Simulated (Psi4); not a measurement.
Run report: SnNH2F, excited-state calculation

SnNH2F, SMILES [NH2][Sn][F], computed with TDA (PBE0)/def2-TZVPD, RKS, core potentials def2 (Psi4 1.11).

The geometry comes from this level: PBE0-D4/def2-TZVP.

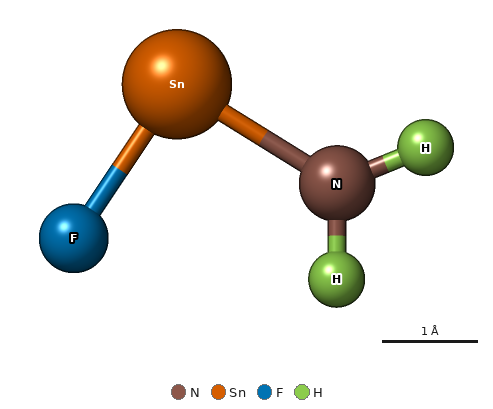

The input geometry (ball-and-stick view, seen on its broad side). Sticks mark near contacts. Bond lengths as drawn: F–Sn 1.95 Å, H–N 1.01 Å and N–Sn 2.00 Å.

Input file (input.inp):
```python
memory 1600 mb

molecule {
  0 1
  N     -0.57239804     0.93635929    -0.74322928
  Sn     0.64042818    -0.10147829     2.68945822
  F      1.82717619    -3.35596462     1.42542042
  H     -1.41124747     2.58760198    -1.18882671
  H     -0.38966153    -0.20579117    -2.26124628
  units bohr
  symmetry c1
}

set globals {
  basis                def2-TZVPD
  puream               true
  scf_type             df
  dft_radial_points    99
  dft_spherical_points 590
  save_jk              true
}

from psi4.driver.procrouting.response.scf_response import tdscf_excitations
E, wfn = energy('pbe0', return_wfn=True)
states = tdscf_excitations(wfn, states=5, tda=True)
```

Run on 1 thread of Intel Xeon (Emerald Rapids), 16 GiB of memory available, shared host.

Command:
```bash
psi4 -n 1 input.inp input.out
```

Output:
```
Psi4 1.11 release

   => Loading Basis Set <=

    Name: DEF2-TZVPD
    Role: ORBITAL
    Keyword: BASIS

    !!!  WARNING: ECP capability is in beta. Please check occupations closely.  !!!

         ---------------------------------------------------------
                                   SCF
                              RKS Reference
                        1 Threads,   1525 MiB Core
         ---------------------------------------------------------

  ==> Geometry <==

    Molecular point group: c1
    Full point group: C1

    Geometry (in Bohr), charge = 0, multiplicity = 1:

       Center              X                  Y                   Z               Mass
    ------------   -----------------  -----------------  -----------------  -----------------
         N           -1.228687001080     1.326324071633    -2.909957676770    14.003074004430
         SN          -0.015860781080     0.288486491633     0.522729823230   119.902201630000
         F            1.170887228920    -2.965999838367    -0.741307976770    18.998403162730
         H           -2.067536431080     2.977566761633    -3.355555106770     1.007825032230
         H           -1.045950491080     0.184173611633    -4.427974676770     1.007825032230

  Running in c1 symmetry.

  Rotational constants: A =      0.31349  B =      0.22786  C =      0.13195 [cm^-1]
  Rotational constants: A =   9398.24770  B =   6831.00099  C =   3955.78628 [MHz]
  Nuclear repulsion =  125.308125082979871

  Charge       = 0
  Multiplicity = 1
  Electrons    = 40
  Nalpha       = 20
  Nbeta        = 20

  ==> Algorithm <==

  SCF Algorithm Type is DF.
  DIIS enabled.
  MOM disabled.
  Fractional occupation disabled.
  Guess Type is SAD.
  Energy threshold   = 1.00e-06
  Density threshold  = 1.00e-06
  Integral threshold = 1.00e-12

  ==> Primary Basis <==

  Basis Set: DEF2-TZVPD
    Blend: DEF2-TZVPD
    Number of shells: 55
    Number of basis functions: 151
    Number of Cartesian functions: 173
    Spherical Harmonics?: true
    Max angular momentum: 3

  Core potential: DEF2-TZVPD
    Number of shells: 4
    Number of ECP primitives: 18
    Number of ECP core electrons: 28
    Max angular momentum: 3

  ==> DFT Potential <==

   => LibXC <=

    Version 7.1.2

   => Composite Functional: PBE0 <=

    PBE0 Hyb-GGA Exchange-Correlation Functional

    Deriv               =              1
    GGA                 =           TRUE
    Meta                =          FALSE

    Exchange Hybrid     =           TRUE
    MP2 Hybrid          =          FALSE

   => Exchange Functionals <=

    0.7500   Perdew, Burke & Ernzerhof

   => Exact (HF) Exchange <=

    0.2500               HF

   => Correlation Functionals <=

    1.0000   Perdew, Burke & Ernzerhof

   => LibXC Density Thresholds  <==

    XC_HYB_GGA_XC_PBEH:  1.00E-15

   => Molecular Quadrature <=

    Radial Scheme          =       TREUTLER
    Pruning Scheme         =           NONE
    Nuclear Scheme         =       TREUTLER

    Blocking Scheme        =         OCTREE
    BS radius alpha        =              1
    Pruning alpha          =              1
    Radial Points          =             99
    Spherical Points       =            590
    Total Points           =         281514
    Total Blocks           =           2132
    Max Points             =            256
    Max Functions          =            148
    Weights Tolerance      =       1.00E-15

   => Loading Basis Set <=

    Name: (DEF2-TZVPD AUX)
    Role: JKFIT
    Keyword: DF_BASIS_SCF

  ==> Integral Setup <==

  DFHelper Memory: AOs need 0.076 GiB; user supplied 0.130 GiB.
  SCF_SUBTYPE=INCORE selected. In-core MEM_DF algorithm will be used.
  Using in-core AOs.

  ==> MemDFJK: Density-Fitted J/K Matrices <==

    J tasked:                   Yes
    K tasked:                   Yes
    wK tasked:                   No
    Memory [MiB]:               133
    Algorithm:                 Core
    Schwarz Cutoff:           1E-12
    Mask sparsity (%):       1.0350
    Fitting Condition:        1E-10

   => Auxiliary Basis Set <=

  Basis Set: (DEF2-TZVPD AUX)
    Blend: DEF2-UNIVERSAL-JKFIT
    Number of shells: 108
    Number of basis functions: 408
    Number of Cartesian functions: 535
    Spherical Harmonics?: true
    Max angular momentum: 5

  Cached 100.0% of DFT collocation blocks in 0.987 [GiB].

  Minimum eigenvalue in the overlap matrix is 1.8136805050E-04.
  Reciprocal condition number of the overlap matrix is 2.2073346877E-05.
    Using symmetric orthogonalization.

  ==> Pre-Iterations <==

  SCF Guess: Superposition of Atomic Densities via on-the-fly atomic UHF (no occupation information).

   -------------------------
    Irrep   Nso     Nmo
   -------------------------
     A        151     151
   -------------------------
    Total     151     151
   -------------------------

  ==> Iterations <==

                           Total Energy        Delta E     RMS |[F,P]|

   @DF-RKS iter SAD:  -368.45220142052494   -3.68452e+02   0.00000e+00
   @DF-RKS iter   1:  -369.55468695012547   -1.10249e+00   7.58547e-03 ADIIS/DIIS
   @DF-RKS iter   2:  -368.09082766972665    1.46386e+00   1.24147e-02 ADIIS/DIIS
   @DF-RKS iter   3:  -370.01226918072763   -1.92144e+00   2.48110e-03 ADIIS/DIIS
   @DF-RKS iter   4:  -370.07639899325414   -6.41298e-02   8.41958e-04 ADIIS/DIIS
   @DF-RKS iter   5:  -370.07941946765413   -3.02047e-03   5.15478e-04 ADIIS/DIIS
   @DF-RKS iter   6:  -370.08129997560616   -1.88051e-03   1.18139e-04 ADIIS/DIIS
   @DF-RKS iter   7:  -370.08142379050554   -1.23815e-04   2.79760e-05 DIIS
   @DF-RKS iter   8:  -370.08143165601166   -7.86551e-06   4.46184e-06 DIIS
   @DF-RKS iter   9:  -370.08143182931468   -1.73303e-07   1.12308e-06 DIIS
   @DF-RKS iter  10:  -370.08143184408726   -1.47726e-08   1.20708e-07 DIIS
  Energy and wave function converged.

  ==> Post-Iterations <==

   Electrons on quadrature grid:
      Ntotal   =   40.0000039940 ; deviation = 3.994e-06

    Orbital Energies [Eh]
    ---------------------

    Doubly Occupied:

       1A    -24.697232     2A    -14.370195     3A     -5.148162
       4A     -3.485830     5A     -3.479605     6A     -3.474802
       7A     -1.144613     8A     -1.050796     9A     -1.047635
      10A     -1.043286    11A     -1.038497    12A     -1.029109
      13A     -0.851167    14A     -0.507302    15A     -0.497143
      16A     -0.401742    17A     -0.381944    18A     -0.374423
      19A     -0.284978    20A     -0.281145

    Virtual:

      21A     -0.071757    22A     -0.019283    23A      0.006023
      24A      0.023897    25A      0.062769    26A      0.071885
      27A      0.080700    28A      0.086056    29A      0.090467
      30A      0.108774    31A      0.110628    32A      0.139663
      33A      0.141451    34A      0.158010    35A      0.171962
      36A      0.194118    37A      0.202319    38A      0.208494
      39A      0.211946    40A      0.213275    41A      0.239346
      42A      0.273733    43A      0.289652    44A      0.295793
      45A      0.310461    46A      0.310873    47A      0.324365
      48A      0.348590    49A      0.368521    50A      0.381872
      51A      0.404317    52A      0.437568    53A      0.450814
      54A      0.457682    55A      0.461239    56A      0.532545
      57A      0.585708    58A      0.604435    59A      0.624969
      60A      0.629605    61A      0.640893    62A      0.650978
      63A      0.681445    64A      0.720637    65A      0.758448
      66A      0.779965    67A      0.791350    68A      0.813300
      69A      0.832353    70A      0.875161    71A      0.877627
      72A      0.899574    73A      0.919827    74A      0.989949
      75A      1.016198    76A      1.024590    77A      1.079922
      78A      1.086574    79A      1.135894    80A      1.143166
      81A      1.175931    82A      1.179240    83A      1.195691
      84A      1.225301    85A      1.271528    86A      1.315431
      87A      1.429496    88A      1.436070    89A      1.452534
      90A      1.491211    91A      1.731345    92A      1.911374
      93A      1.929493    94A      1.992759    95A      2.215499
      96A      2.284842    97A      2.297263    98A      2.303071
      99A      2.331929   100A      2.337631   101A      2.357736
     102A      2.362262   103A      2.363580   104A      2.388831
     105A      2.401207   106A      2.457550   107A      2.519868
     108A      2.577010   109A      2.621023   110A      2.697001
     111A      2.736373   112A      2.764166   113A      2.927491
     114A      3.145620   115A      3.373930   116A      3.443084
     117A      3.522460   118A      3.617538   119A      3.782033
     120A      4.022589   121A      4.226496   122A      4.273387
     123A      4.273456   124A      4.303490   125A      4.453209
     126A      4.778310   127A      4.797015   128A      4.856760
     129A      4.979055   130A      5.121514   131A      5.366077
     132A      5.819587   133A      6.945931   134A      6.950202
     135A      6.950397   136A      6.954621   137A      6.991912
     138A      7.005090   139A      7.073981   140A      8.536084
     141A      8.555728   142A      8.573153   143A      8.627590
     144A      8.787815   145A     32.094286   146A     36.459408
     147A     36.795014   148A     37.074780   149A     37.182046
     150A     57.207163   151A    113.689152

    Final Occupation by Irrep:
              A
    DOCC [    20 ]
    NA   [    20 ]
    NB   [    20 ]

  @DF-RKS Final Energy:  -370.08143184408726

   => Energetics <=

    Nuclear Repulsion Energy =            125.3081250829798705
    One-Electron Energy =                -842.2375350709907025
    Two-Electron Energy =                 374.3045388724905820
    DFT Exchange-Correlation Energy =     -27.4565607285670765
    Empirical Dispersion Energy =           0.0000000000000000
    VV10 Nonlocal Energy =                  0.0000000000000000
    Total Energy =                       -370.0814318440872626

Computation Completed

Properties will be evaluated at   0.000000,   0.000000,   0.000000 [a0]

Properties computed using the SCF density matrix

 Multipole Moments:

 ------------------------------------------------------------------------------------
     Multipole            Electronic (a.u.)      Nuclear  (a.u.)        Total (a.u.)
 ------------------------------------------------------------------------------------

 L = 1.  Multiply by 2.5417464519 to convert [e a0] to [Debye]
 Dipole X            :          1.0852739           -1.5252481           -0.4399741
 Dipole Y            :          8.9548861           -7.9012869            1.0535993
 Dipole Z            :         23.4781568          -23.3249492            0.1532076
 Magnitude           :                                                    1.1520075

 ------------------------------------------------------------------------------------

	total time  =         12 seconds =       0.20 minutes

******************************************************************************************
**********                               WARNING                                **********
**********       The names of excited state variables changed between 1.5       **********
**********     and 1.6. For a quick solution, remove the symmetry specifier     **********
**********   from the variable name. For full details, see 'Notes on Psivars'   **********
**********                        in the documentation.                         **********
******************************************************************************************

         ---------------------------------------------------------
                         TDSCF excitation energies
         ---------------------------------------------------------

  ==> Options <==

     Residual threshold  : 1.0000e-04
     Initial guess       : denominators
     Reference           : RHF
     Solver type         : TDA (Davidson)

  ==> Requested Excitations <==

      5 singlet states with A symmetry

  ==> Seeking the lowest 5 singlet states with A symmetry

                         Generalized Davidson Solver

  ==> Options <==

    Max number of iterations        = 60
    Eigenvector tolerance           = 1.0000e-04
    Max number of expansion vectors = 1000

  => Iterations <=
                           Max[D[value]]     Max[|R|]   # vectors
  DavidsonSolver iter   1:   2.47624e-01  1.42590e-01     20
  DavidsonSolver iter   2:   1.78218e-02  2.73847e-02     25
  DavidsonSolver iter   3:   5.88144e-04  6.02909e-03     30
  DavidsonSolver iter   4:   3.12365e-05  1.49429e-03     35
  DavidsonSolver iter   5:   1.59441e-06  3.61913e-04     39
  DavidsonSolver iter   6:   7.96962e-08  9.50123e-05     41      Converged

******************************************************************************************
**********                               WARNING                                **********
**********  Length-gauge rotatory strengths are **NOT** gauge-origin invariant  **********
******************************************************************************************

                                    Excitation Energy         Total Energy        Oscillator Strength             Rotatory Strength
     #   Sym: GS->ES (Trans)        au              eV              au          au (length)    au (velocity)    au (length)    au (velocity)
    ---- -------------------- --------------- --------------- --------------- --------------- --------------- --------------- ---------------
     1        A->A (1 A)       0.18117         4.92984        -369.90026       0.1368          0.0235         -0.0001         -0.0000
     2        A->A (1 A)       0.18863         5.13299        -369.89280       0.0637          0.0003          0.0001          0.0000
     3        A->A (1 A)       0.21235         5.77840        -369.86908       0.0092          0.0127         -0.0000         -0.0000
     4        A->A (1 A)       0.23695         6.44763        -369.84449       0.2782          0.0403          0.0008          0.0006
     5        A->A (1 A)       0.23798         6.47584        -369.84345       0.0760          0.0372         -0.0007         -0.0005

Contributing excitations
Only contributions with abs(coeff) > 1.00e-01 will be printed:

Excited State    1 (1 A):   0.18117 au   251.50 nm f = 0.1368
  Sums of squares: Xssq =  1.000000e+00
     19a  ->  21a     0.981443 (96.323%)

Excited State    2 (1 A):   0.18863 au   241.54 nm f = 0.0637
  Sums of squares: Xssq =  1.000000e+00
     19a  ->  22a    -0.205620 ( 4.228%)
     19a  ->  23a    -0.143812 ( 2.068%)
     20a  ->  21a     0.945450 (89.388%)

Excited State    3 (1 A):   0.21235 au   214.56 nm f = 0.0092
  Sums of squares: Xssq =  1.000000e+00
     20a  ->  22a     0.995433 (99.089%)

Excited State    4 (1 A):   0.23695 au   192.29 nm f = 0.2782
  Sums of squares: Xssq =  1.000000e+00
     17a  ->  21a    -0.207051 ( 4.287%)
     19a  ->  22a    -0.916623 (84.020%)
     19a  ->  23a     0.214450 ( 4.599%)
     20a  ->  21a    -0.151364 ( 2.291%)

Excited State    5 (1 A):   0.23798 au   191.46 nm f = 0.0760
  Sums of squares: Xssq =  1.000000e+00
     18a  ->  21a    -0.142032 ( 2.017%)
     20a  ->  23a     0.980121 (96.064%)

******************************************************************************************
**********                               WARNING                                **********
**********       The names of excited state variables changed between 1.5       **********
**********     and 1.6. For a quick solution, remove the symmetry specifier     **********
**********   from the variable name. For full details, see 'Notes on Psivars'   **********
**********                        in the documentation.                         **********
******************************************************************************************

    Psi4 run time: 0:00:47.89
```

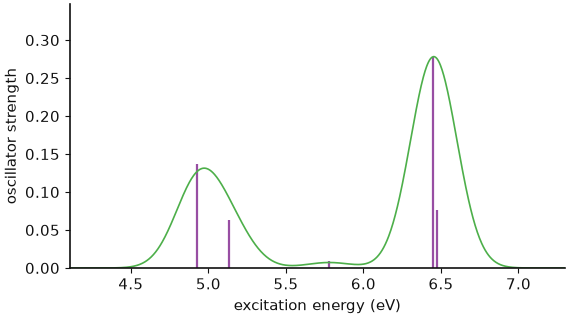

Computed excitations as sticks (degenerate states added up, dark ones marked on the axis), with a Gaussian envelope of 0.35 eV full width at half maximum, scaled to the tallest. Of the 5 states the lowest lies at 4.93 eV (f = 0.137); the strongest line is at 6.45 eV, or 192 nm (f = 0.278).

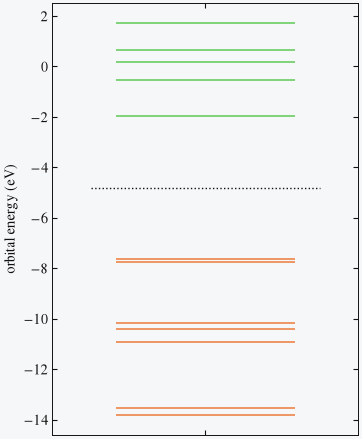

Orbital energies near the frontier; the dotted line parts filled from empty levels, and levels within 0.02 eV of each other stand side by side. Highest filled −7.65 eV, lowest empty −1.95 eV, 5.70 eV apart.

Key numbers:

```tsv
quantity	value
outcome	converged
total energy	−370.081432 hartree
basis functions	151
HOMO	−7.65 eV
LUMO	−1.95 eV
dipole moment	2.93 D
lowest excitation	4.93 eV
wall time	50 s
peak memory	1.3 GiB
```
